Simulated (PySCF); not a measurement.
SnCl (charge +1)

| atom | x (Å) | y (Å) | z (Å) |
| --- | --- | --- | --- |
| Sn | 0.0000 | 0.0000 | -0.5121 |
| Cl | 0.0000 | 0.0000 | 1.7559 |

Core potentials replace the inner electrons of Sn.

The calculation used PBE0/def2-TZVPPD, non-relativistic Hamiltonian with scalar-relativistic core potentials where named, at a bond length of 2.268 Å (PySCF).

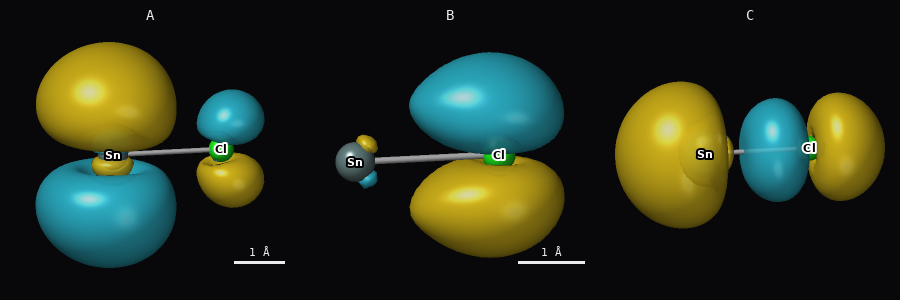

Figure 1. Three frontier orbitals, each drawn at the value that holds 80 % of its norm (yellow and cyan are the two phases), in no order; of a degenerate pair one member is drawn.

Name the orbitals and rank them from lowest to highest energy.

Orbital B: π, occupied, −15.23 eV; mainly on Cl (90 %).
Orbital C: σ, occupied, −15.10 eV; shared between the atoms (Sn 50 %, Cl 50 %).
Orbital A: π, empty, −9.03 eV; mainly on Sn (95 %).

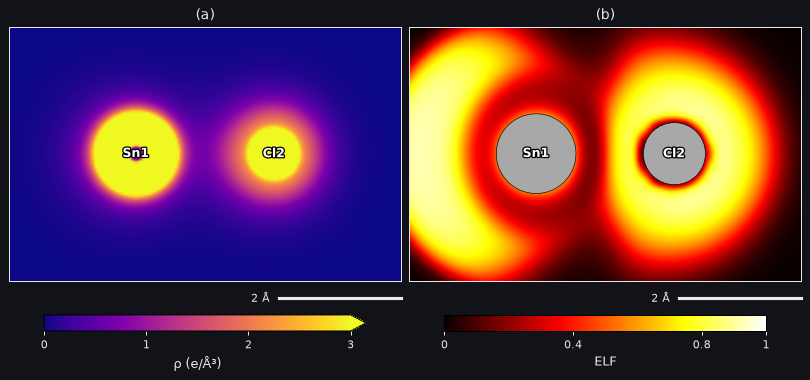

Figure 2. (a) electron density; (b) ELF on a plane that holds the molecular axis. Grey discs cover the atomic cores in the ELF map.

Interpret the plot.

Atoms in the plane: Sn and Cl.
Sn–Cl (2.27 Å): ρ is about 0.69 e/Å³ halfway; the ELF peaks at about 0.80 in the valence shell of Cl, 0.8 Å from its nucleus, and drops to about 0.20 between the two atoms.
The ELF also peaks beside Cl2, away from the bonds: lone-pair regions.

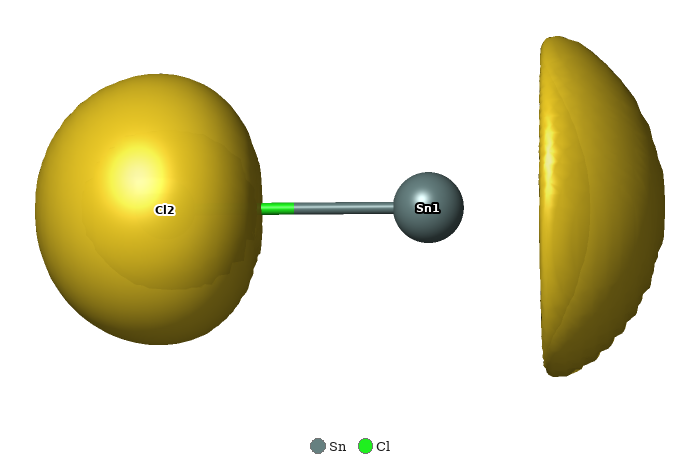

Figure 3. Isosurface of the ELF at 0.8 (yellow), seen from one side. Only the valence region is drawn (cores and ρ < 0.01 e/Å³ removed).

Where are the electrons localised?

The surface consists of one lobe on Sn, pointing away from the bonds (lone pairs) and one region wrapped around Cl (its valence shell).
